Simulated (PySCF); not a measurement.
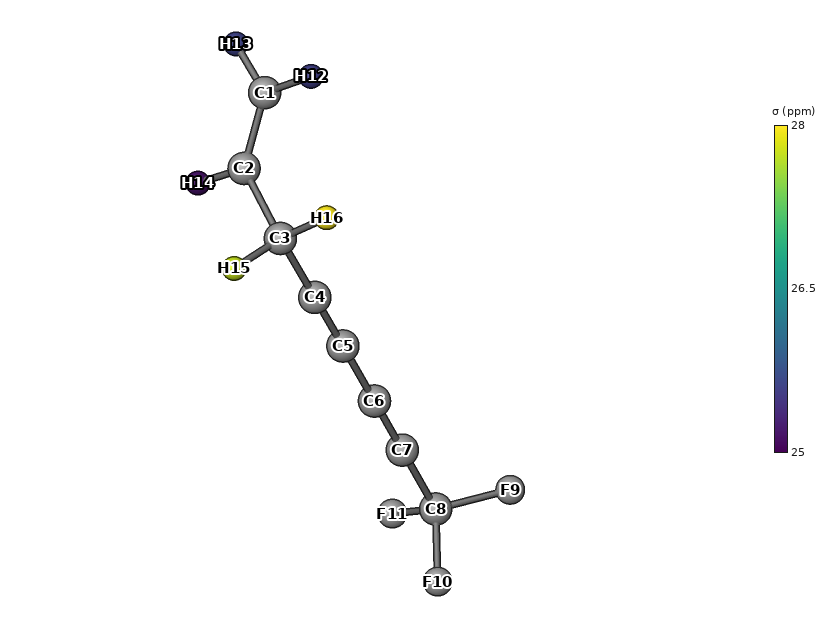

Atoms are coloured by their isotropic NMR shieldings (H only, the others grey). The computed structure is the end point of a PBE0-D3(BJ)/def2-SVP optimisation. No frequency run is at hand to confirm it as a minimum. Method: GIAO PBE0/pcSseg-1 NMR shielding, non-relativistic, IEF-PCM acetonitrile (PySCF 2.14.0).

Give the isotropic NMR shieldings of the H atoms atom by atom.

| atom | σ (ppm) |
| --- | --- |
| H12 | 25.57 |
| H13 | 25.61 |
| H14 | 25.16 |
| H15 | 27.73 |
| H16 | 27.97 |

Timing: the PBE0/pcSseg-1 NMR shielding run behind this (16 atoms in its input) took 29 s on one thread of Intel Xeon 6975P-C, with a peak memory of 1.1 GiB. The host was shared with other jobs, which can slow a run.
